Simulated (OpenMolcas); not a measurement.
# CH2ClI (chloroiodomethane) at HF/def2-TZVPP (core potential)

Aim: the vertical singlet–triplet gap of CH2ClI (chloroiodomethane) at HF/def2-TZVPP (core potential), from 2 runs. 

The results are computed with OpenMolcas 26.06.

### Step 1. Starting point

The species is CH2ClI (5 atoms), meant as a singlet with charge 0. As SMILES, `ClCI`. Geometry: relaxed at PBE0-D4/def2-TZVP.

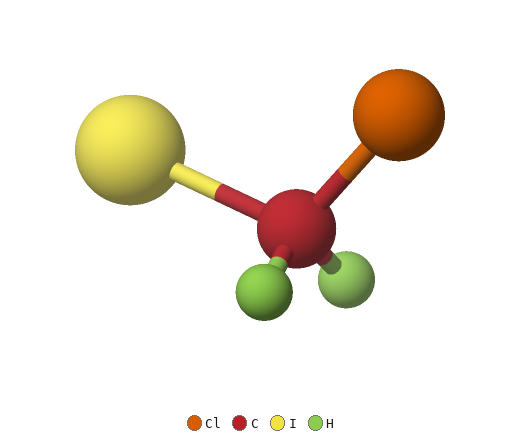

Viewed from a chosen angle; chlorine orange, carbon red, iodine yellow, hydrogen green.

### Step 2. A single-point energy at HF/def2-TZVPP (core potential)

File job.inp:

```
* CH2ClI Hartree-Fock
>>> EXPORT MOLCAS_PRINT=2

&GATEWAY
 BASLIB
 $CurrDir
 COORD
 5
 bohr
 Cl    -2.80068750     0.36615333     1.64037676
 C     -0.11457409     0.19301663    -0.29307762
 I      2.93638873    -1.89048202     1.32823180
 H      0.58727019     2.08822296    -0.63462672
 H     -0.60835953    -0.75691090    -2.04090421
 BASIS
 def2-TZVPP
 GROUP
 NoSym

&SEWARD

&SCF
 PRORBITALS
 1 1
```

The basis set def2-TZVPP is read from a file made from the Basis Set Exchange's data (not shown).

The run is started by

```bash
$ export MOLCAS_MEM=1860
$ pymolcas job.inp > job.log
```

Log, cut to the lines that bear on the results:

```text
--- Start Module: gateway ---
[...]
--- Stop Module: gateway /rc=_RC_ALL_IS_WELL_ ---
--- Start Module: seward ---
[...]
      Basis functions          151
--- Stop Module: seward /rc=_RC_ALL_IS_WELL_ ---
[...]
--- Start Module: scf ---
[...]
       Convergence after  12 Iterations
[...]
::    Total SCF energy                               -795.2089413934
[...]
      Total spin, S                                     0.0000000000
[...]
      Total electronic charge=   50.000000
      Total            charge=   -0.000000
[...]
      Dipole Moment (debye):
      Origin of the operator (angstrom)=    0.8223   -0.6723    0.6610
                   X=  2.1324E-01               Y=  6.2982E-01               Z= -1.4555E+00           Total=  1.6002E+00
      Quadrupole Moment (debye*angstrom):
[...]
--- Stop Module: scf /rc=_RC_ALL_IS_WELL_ ---
[...]
```

Run time: 35 s. Hardware: 1 thread of Arm Neoverse V1, shared host; peak memory 1 GiB.

### Step 3. The triplet

File job.inp:

```
&GATEWAY
  BasLib
  $CurrDir
  Coord
  5
  bohr
  Cl    -2.80068750     0.36615333     1.64037676
  C     -0.11457409     0.19301663    -0.29307762
  I      2.93638873    -1.89048202     1.32823180
  H      0.58727019     2.08822296    -0.63462672
  H     -0.60835953    -0.75691090    -2.04090421
  Basis
  def2-TZVPP
  Group
  NoSym

&SEWARD

&SCF
  UHF
  Spin
  3
  PrOrbitals
  1 1
```

The basis set def2-TZVPP is read from a file made from the Basis Set Exchange's data (not shown).

The run is started by

```bash
$ export MOLCAS_MEM=1860
$ pymolcas job.inp > job.log
```

Log, cut to the lines that bear on the results:

```text
--- Start Module: gateway ---
[...]
--- Stop Module: gateway /rc=_RC_ALL_IS_WELL_ ---
--- Start Module: seward ---
[...]
      Basis functions          151
--- Stop Module: seward /rc=_RC_ALL_IS_WELL_ ---
[...]
--- Start Module: scf ---
[...]
       Convergence after  19 Iterations
[...]
::    Total SCF energy                               -795.0654863373
[...]
      Total spin, S                                     1.0079179499
[...]
      Total electronic charge=   50.000000
      Total            charge=   -0.000000
[...]
      Dipole Moment (debye):
      Origin of the operator (angstrom)=    0.8223   -0.6723    0.6610
                   X=  1.4241E+00               Y=  1.0482E-02               Z= -1.2320E+00           Total=  1.8831E+00
      Quadrupole Moment (debye*angstrom):
[...]
--- Stop Module: scf /rc=_RC_ALL_IS_WELL_ ---
[...]
```

It took 53 s on 1 thread of Arm Neoverse V1, shared host; peak memory 1 GiB.

### Step 4. Summary of results

At HF/def2-TZVPP (core potential):

```
                                        quantity          value
                           singlet: total energy  -795.20894 Eh
                          singlet: dipole moment         1.60 D
                            singlet: HOMO energy      -10.23 eV
                            singlet: LUMO energy        2.00 eV
                          singlet: HOMO–LUMO gap       12.24 eV
                           triplet: total energy  -795.06549 Eh
                          triplet: dipole moment         1.88 D
     triplet: HOMO energy (highest over α and β)       -6.27 eV
      triplet: LUMO energy (lowest over α and β)       -1.62 eV
                                   triplet: ⟨S²⟩          2.024
vertical energy of the triplet above the singlet       3.904 eV
```

**Reading.** At this shape the triplet lies 3.90 eV (90 kcal/mol) above the singlet. Mulliken charges (triplet) run from -0.18 on Cl1 to +0.12 on I3.
